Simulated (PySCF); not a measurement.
## Spin–spin coupling calculation of C₇H₁₄

C₇H₁₄ (2,3-dimethyl-2-pentene), computed with BLYP/6-31++G** indirect spin-spin coupling, non-relativistic, gas phase (PySCF 2.14.0).

The geometry comes from this level: GFN2-xTB. Figures and captions count atoms from 1; the log counts them from 0 in places.

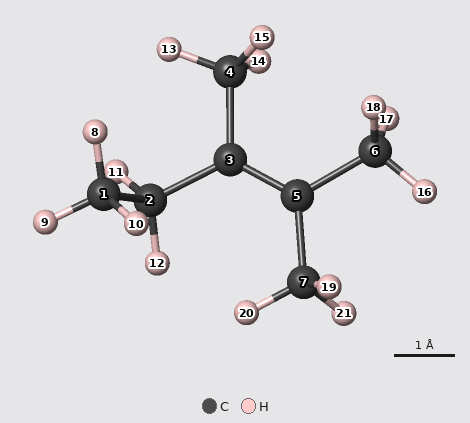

Figure 1. The input geometry (ball-and-stick view, seen at a tilt; atoms are numbered from 1 in the order of the input).

Summary:

```tsv
quantity	value
outcome	converged
total energy	−274.996536 hartree
HOMO	−4.96 eV
LUMO	−0.59 eV
dipole moment	0.07 D
hardware	1 CPU thread, shared host
wall time	52 s
peak memory	0.74 GiB
```

Notes:

Settings chosen away from the usual ones: BLYP/6-31++G**.

Input:
```
{"job": {"kind": "j", "xc": "BLYP", "basis": "6-31++G**"}, "charge": 0, "multiplicity": 1}
C     -1.700220    -1.176701    -1.168720
C     -0.720100    -0.016763    -1.355349
C     -0.207609     0.478361    -0.027398
C     -1.054361     1.538520     0.624583
C      0.893641     0.022147     0.569546
C      1.341281     0.573431     1.897774
C      1.783000    -1.058027     0.026882
H     -2.538030    -0.870181    -0.546344
H     -2.087845    -1.510748    -2.129035
H     -1.204541    -2.013913    -0.683156
H     -1.229897     0.803260    -1.866470
H      0.101010    -0.337260    -1.997447
H     -2.017912     1.620829     0.128689
H     -0.562418     2.510866     0.569489
H     -1.226727     1.315561     1.676108
H      2.325783     0.194300     2.159377
H      1.384571     1.661144     1.873858
H      0.645819     0.288266     2.688215
H      1.874292    -1.856692     0.763268
H      1.408986    -1.489182    -0.895369
H      2.782357    -0.660275    -0.154270
```

The first line tells a small driver script what to run in PySCF; the rest is the geometry in Å.

Launch command:
```bash
OMP_NUM_THREADS=1 python <driver script> task.json out
```

What the program printed:
```
coarse grid: 16288 points
cycle   1  E = -274.9038851848  dE =  3.657e-01  |g| = 7.467e-01  |ddm| = 1.716e+01
cycle   2  E = -274.6573998401  dE =  2.465e-01  |g| = 1.179e+00  |ddm| = 1.310e+02
cycle   3  E = -275.0647943198  dE = -4.074e-01  |g| = 1.002e-01  |ddm| = 1.151e+02
cycle   4  E = -275.0664006993  dE = -1.606e-03  |g| = 6.699e-02  |ddm| = 7.354e+00
cycle   5  E = -275.0673735519  dE = -9.729e-04  |g| = 2.854e-02  |ddm| = 8.324e-01
cycle   6  E = -275.0675749666  dE = -2.014e-04  |g| = 8.512e-03  |ddm| = 3.804e-01
cycle   7  E = -275.0675932553  dE = -1.829e-05  |g| = 9.736e-04  |ddm| = 8.252e-02
cycle   8  E = -275.0675934973  dE = -2.420e-07  |g| = 3.985e-04  |ddm| = 3.161e-02
final grid: 153664 points
cycle   9  E = -274.9964931415  dE = -6.322e-05  |g| = 1.252e-02  |ddm| = 2.244e+00
cycle  10  E = -274.9964370209  dE =  5.612e-05  |g| = 1.878e-02  |ddm| = 1.244e+00
cycle  11  E = -274.9965351679  dE = -9.815e-05  |g| = 1.167e-03  |ddm| = 9.563e-01
cycle  12  E = -274.9965353919  dE = -2.239e-07  |g| = 7.668e-04  |ddm| = 6.345e-02
cycle  13  E = -274.9965355425  dE = -1.506e-07  |g| = 1.671e-04  |ddm| = 8.331e-03
cycle  14  E = -274.9965355495  dE = -7.021e-09  |g| = 3.893e-05  |ddm| = 2.056e-03
cycle  15  E = -274.9965355499  dE = -3.881e-10  |g| = 7.923e-06  |ddm| = 1.798e-03
```

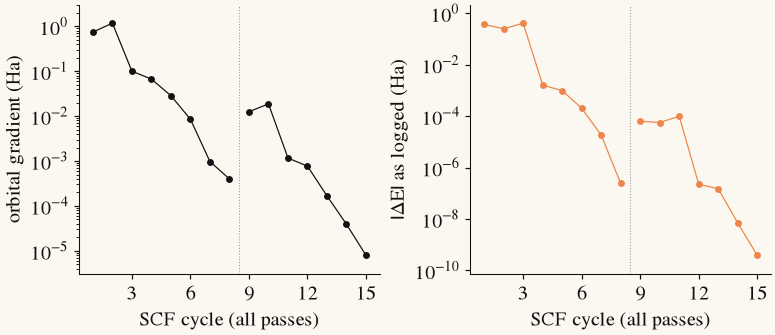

Figure 2. Convergence of the self-consistent field: orbital gradient and size of the energy change against the SCF cycle. The dotted line marks the change from a coarse to the final integration grid. The first 8 cycles use a coarse grid, the final grid takes over at cycle 9, and the field converges after 15 cycles in all.

```
converged SCF energy = -274.9965355499

Indirect spin-spin couplings (Hz)
  i      j    bonds     total        FC       PSO       DSO        SD
  0 C    1 C    1     45.531    45.480    -0.140     0.191         -
  0 C    2 C    2     -2.933    -2.807    -0.169     0.043         -
  0 C    3 C    3      0.471     0.451     0.030    -0.010         -
  0 C    4 C    3      3.928     3.903     0.034    -0.009         -
  0 C    5 C    4     -0.769    -0.764     0.037    -0.042         -
  0 C    6 C    4     -0.802    -0.807     0.004     0.001         -
  0 C    7 H    1    144.527   142.893     0.955     0.680         -
  0 C    8 H    1    139.789   138.130     1.024     0.634         -
  0 C    9 H    1    148.565   146.970     0.909     0.686         -
  0 C   10 H    2     -3.300    -3.340     0.203    -0.163         -
  0 C   11 H    2     -2.955    -2.975     0.174    -0.154         -
  0 C   13 H    4     -2.102    -2.028     0.224    -0.298         -
  0 C   14 H    4     -1.002    -0.980     0.082    -0.104         -
  0 C   16 H    5      2.071     2.124     0.162    -0.215         -
  0 C   17 H    5      2.964     2.976     0.065    -0.077         -
  0 C   18 H    5      1.629     1.647     0.042    -0.060         -
  0 C   19 H    5      0.314     0.246    -0.136     0.204         -
  0 C   20 H    5      1.345     1.408     0.167    -0.229         -
  1 C    2 C    1     56.426    57.209    -1.053     0.271         -
  1 C    3 C    2      2.849     3.034    -0.197     0.012         -
  1 C    4 C    2      1.157     1.359    -0.206     0.005         -
  1 C    5 C    3      2.702     2.712     0.053    -0.064         -
  1 C    6 C    3      2.638     2.757    -0.143     0.025         -
  1 C    7 H    2     -2.404    -2.439     0.161    -0.125         -
  1 C    8 H    2     -1.989    -1.992     0.162    -0.159         -
  1 C    9 H    2     -2.511    -2.562     0.162    -0.112         -
  1 C   10 H    1    149.950   148.227     0.787     0.936         -
  1 C   11 H    1    147.813   146.111     0.747     0.955         -
  1 C   12 H    3      5.037     4.982    -0.161     0.216         -
  1 C   13 H    3      1.049     1.147     0.103    -0.202         -
  1 C   14 H    3      3.761     3.901     0.178    -0.317         -
  1 C   15 H    4      0.463     0.561     0.187    -0.284         -
  1 C   16 H    4     -1.012    -0.941     0.144    -0.214         -
  1 C   17 H    4     -1.363    -1.293     0.155    -0.225         -
  1 C   18 H    4     -0.698    -0.610     0.100    -0.188         -
  1 C   19 H    4      0.623     0.483    -0.250     0.390         -
  1 C   20 H    4     -1.126    -1.045     0.072    -0.153         -
  2 C    3 C    1     54.814    55.556    -0.986     0.244         -
  2 C    4 C    1     96.891   104.572    -7.963     0.282         -
  2 C    5 C    2      1.322     1.542    -0.218    -0.002         -
  2 C    6 C    2      1.577     1.831    -0.244    -0.010         -
  2 C    7 H    3      1.876     1.822    -0.116     0.169         -
  2 C    8 H    3      7.746     7.894     0.199    -0.348         -
  2 C    9 H    3      1.690     1.632    -0.091     0.149         -
  2 C   10 H    2     -4.727    -4.627    -0.144     0.044         -
  2 C   11 H    2     -3.170    -3.035    -0.151     0.016         -
  2 C   12 H    2     -4.276    -4.128    -0.131    -0.017         -
  2 C   13 H    2     -6.307    -6.381     0.084    -0.010         -
  2 C   14 H    2     -4.459    -4.429    -0.009    -0.021         -
  2 C   15 H    3      5.321     5.538     0.210    -0.428         -
  2 C   16 H    3      4.566     4.758    -0.234     0.043         -
  2 C   17 H    3      5.399     5.587    -0.153    -0.036         -
  2 C   18 H    3      6.385     6.558     0.127    -0.301         -
  2 C   19 H    3      2.573     2.834    -0.380     0.119         -
  2 C   20 H    3      6.343     6.518     0.104    -0.279         -
  3 C    4 C    2      1.565     1.783    -0.215    -0.002         -
  3 C    5 C    3      3.187     3.190    -0.032     0.028         -
  3 C    6 C    3      2.892     2.912     0.050    -0.070         -
  3 C    8 H    4     -0.231    -0.158     0.193    -0.266         -
  3 C   10 H    3      4.299     4.239    -0.093     0.153         -
  3 C   11 H    3      4.744     4.901     0.228    -0.386         -
  3 C   12 H    1    145.523   143.789     0.989     0.745         -
  3 C   13 H    1    142.275   140.525     1.008     0.743         -
  3 C   14 H    1    143.928   142.209     0.961     0.759         -
  3 C   15 H    4      1.175     1.266     0.233    -0.325         -
  3 C   17 H    4     -0.766    -0.807    -0.077     0.118         -
  3 C   18 H    4     -1.065    -0.984     0.185    -0.267         -
  3 C   19 H    4     -0.314    -0.219     0.165    -0.260         -
  3 C   20 H    4     -1.055    -0.972     0.186    -0.268         -
  4 C    5 C    1     54.363    55.068    -0.941     0.236         -
  4 C    6 C    1     55.513    56.357    -1.080     0.237         -
  4 C    7 H    4     -0.165    -0.158     0.116    -0.123         -
  4 C    8 H    4      0.545     0.634     0.186    -0.275         -
  4 C   10 H    3      5.045     5.216     0.203    -0.374         -
  4 C   11 H    3      3.349     3.564    -0.327     0.112         -
  4 C   12 H    3      5.636     5.840     0.220    -0.424         -
  4 C   13 H    3      6.010     6.200    -0.122    -0.068         -
  4 C   14 H    3      4.354     4.551    -0.255     0.059         -
  4 C   15 H    2     -4.036    -3.878    -0.108    -0.051         -
  4 C   16 H    2     -4.769    -4.755     0.023    -0.037         -
  4 C   17 H    2     -5.948    -6.025     0.105    -0.028         -
  4 C   18 H    2     -6.416    -6.398    -0.006    -0.012         -
  4 C   19 H    2     -2.460    -2.268    -0.133    -0.059         -
  4 C   20 H    2     -6.650    -6.636     0.008    -0.021         -
  5 C    6 C    2      2.778     2.961    -0.179    -0.003         -
  5 C   11 H    4     -0.627    -0.540     0.154    -0.241         -
  5 C   12 H    4      1.043     1.133     0.229    -0.318         -
  5 C   13 H    4     -1.043    -1.067    -0.055     0.080         -
  5 C   14 H    4      0.156     0.045    -0.155     0.267         -
  5 C   15 H    1    145.364   143.642     1.010     0.712         -
  5 C   16 H    1    143.645   141.926     0.982     0.737         -
  5 C   17 H    1    142.054   140.305     1.016     0.734         -
  5 C   18 H    3      2.594     2.596    -0.029     0.027         -
  5 C   19 H    3      7.946     8.114     0.267    -0.435         -
  5 C   20 H    3      1.843     1.859     0.001    -0.016         -
  6 C    8 H    5     -0.222    -0.174     0.108    -0.155         -
  6 C    9 H    5      0.232     0.157    -0.152     0.227         -
  6 C   11 H    4      0.347     0.233    -0.179     0.293         -
  6 C   12 H    4      0.429     0.536     0.201    -0.307         -
  6 C   13 H    4     -1.688    -1.607     0.168    -0.248         -
  6 C   14 H    4     -1.022    -0.938     0.156    -0.240         -
  6 C   15 H    3      5.573     5.490    -0.083     0.166         -
  6 C   16 H    3      2.918     3.057     0.202    -0.342         -
  6 C   17 H    3      1.736     1.845     0.155    -0.264         -
  6 C   18 H    1    144.489   142.752     1.015     0.722         -
  6 C   19 H    1    143.333   141.656     0.922     0.755         -
  6 C   20 H    1    144.112   142.391     1.005     0.716         -
  7 H    8 H    2    -12.908   -12.353     2.051    -2.606         -
  7 H    9 H    2    -13.087   -12.585     1.913    -2.415         -
  7 H   10 H    3      3.563     3.645     0.317    -0.398         -
  7 H   11 H    3     12.801    13.699     1.834    -2.731         -
  7 H   12 H    5      0.618     0.078    -1.305     1.846         -
  7 H   14 H    5      0.385     0.289    -0.318     0.414         -
  7 H   15 H    6     -0.254     0.001     0.575    -0.831         -
  7 H   16 H    6     -0.272    -0.075     0.476    -0.673         -
  7 H   19 H    6     -0.199     0.018     0.455    -0.672         -
  7 H   20 H    6     -0.311     0.042     0.814    -1.167         -
  8 H    9 H    2    -12.479   -11.919     2.038    -2.598         -
  8 H   10 H    3      3.242     3.340     0.285    -0.383         -
  8 H   11 H    3      2.999     3.097     0.266    -0.363         -
  8 H   12 H    5     -0.184    -0.024     0.343    -0.503         -
  8 H   13 H    5     -0.819    -0.457     0.869    -1.231         -
  8 H   14 H    5     -0.246     0.102     0.795    -1.143         -
  8 H   15 H    6     -0.264     0.017     0.674    -0.954         -
  8 H   16 H    6      0.157     0.447     0.701    -0.991         -
  8 H   17 H    6      0.259     0.509     0.572    -0.822         -
  9 H   10 H    3     12.246    13.142     1.849    -2.745         -
  9 H   11 H    3      3.999     4.068     0.250    -0.319         -
  9 H   12 H    5     -0.180     0.058     0.505    -0.743         -
  9 H   15 H    6     -0.154    -0.004     0.333    -0.483         -
  9 H   16 H    6     -0.319    -0.070     0.569    -0.818         -
  9 H   18 H    6      0.181    -0.025    -0.577     0.783         -
  9 H   19 H    6      0.694     0.122    -1.414     1.987         -
  9 H   20 H    6     -0.200     0.011     0.497    -0.707         -
 10 H   11 H    2    -12.415   -12.100     1.580    -1.896         -
 10 H   12 H    4      0.273    -0.348    -1.388     2.009         -
 10 H   13 H    4     -0.909    -0.896    -0.019     0.005         -
 10 H   16 H    5      0.320     0.537     0.473    -0.690         -
 10 H   17 H    5      0.977     1.310     0.751    -1.084         -
 10 H   18 H    5      1.139     1.599     0.996    -1.455         -
 10 H   19 H    5     -0.309    -0.052     0.592    -0.849         -
 10 H   20 H    5      0.487     0.820     0.705    -1.037         -
 11 H   13 H    4     -0.702    -0.333     0.755    -1.124         -
 11 H   14 H    4     -0.364     0.200     1.218    -1.782         -
 11 H   15 H    5     -0.244     0.016     0.596    -0.856         -
 11 H   16 H    5      0.534     0.807     0.542    -0.816         -
 11 H   17 H    5      0.497     0.859     0.777    -1.140         -
 11 H   19 H    5      0.349    -0.655    -2.453     3.457         -
 11 H   20 H    5      0.856     0.829    -0.139     0.166         -
 12 H   13 H    2    -14.421   -13.975     1.908    -2.354         -
 12 H   14 H    2    -12.541   -12.059     1.855    -2.338         -
 12 H   15 H    5      0.446     0.930     1.080    -1.564         -
 12 H   17 H    5      0.547     0.848     0.638    -0.939         -
 12 H   18 H    5      0.494     0.856     0.776    -1.137         -
 12 H   19 H    5     -0.215     0.069     0.665    -0.949         -
 12 H   20 H    5     -0.269     0.115     0.837    -1.221         -
 13 H   14 H    2    -16.848   -16.477     1.894    -2.265         -
 13 H   15 H    5      0.181     0.513     0.709    -1.041         -
 13 H   16 H    5      2.205     1.651    -1.364     1.918         -
 13 H   17 H    5      3.613     3.716     0.240    -0.343         -
 13 H   18 H    5      3.719     4.083     0.812    -1.176         -
 13 H   19 H    5     -0.213     0.115     0.698    -1.026         -
 13 H   20 H    5      4.022     4.231     0.413    -0.622         -
 14 H   16 H    5      2.794     2.484    -0.684     0.993         -
 14 H   17 H    5      1.713     1.052    -1.611     2.273         -
 14 H   18 H    5      1.501     1.703     0.402    -0.604         -
 14 H   19 H    5     -0.247     0.100     0.714    -1.061         -
 14 H   20 H    5      2.391     2.732     0.766    -1.107         -
 15 H   16 H    2    -12.634   -12.121     1.934    -2.446         -
 15 H   17 H    2    -13.907   -13.430     1.948    -2.425         -
 15 H   18 H    4      0.194    -0.133    -0.729     1.056         -
 15 H   19 H    4      0.701     1.185     1.080    -1.564         -
 15 H   20 H    4      0.213    -0.144    -0.816     1.173         -
 16 H   17 H    2    -17.094   -16.714     1.918    -2.297         -
 16 H   18 H    4     -1.085    -0.576     1.109    -1.617         -
 16 H   19 H    4      0.543     1.071     1.132    -1.660         -
 16 H   20 H    4     -1.684    -1.473     0.379    -0.590         -
 17 H   18 H    4     -1.895    -1.839     0.031    -0.087         -
 17 H   19 H    4     -0.320     0.172     1.032    -1.524         -
 17 H   20 H    4     -1.888    -1.409     1.054    -1.533         -
 18 H   19 H    2    -13.104   -12.636     1.869    -2.337         -
 18 H   20 H    2    -16.992   -16.591     2.000    -2.402         -
 19 H   20 H    2    -12.794   -12.303     1.903    -2.394         -
```

Hardware used: one thread of Intel Xeon Platinum 8488C. The machine was shared with other jobs.
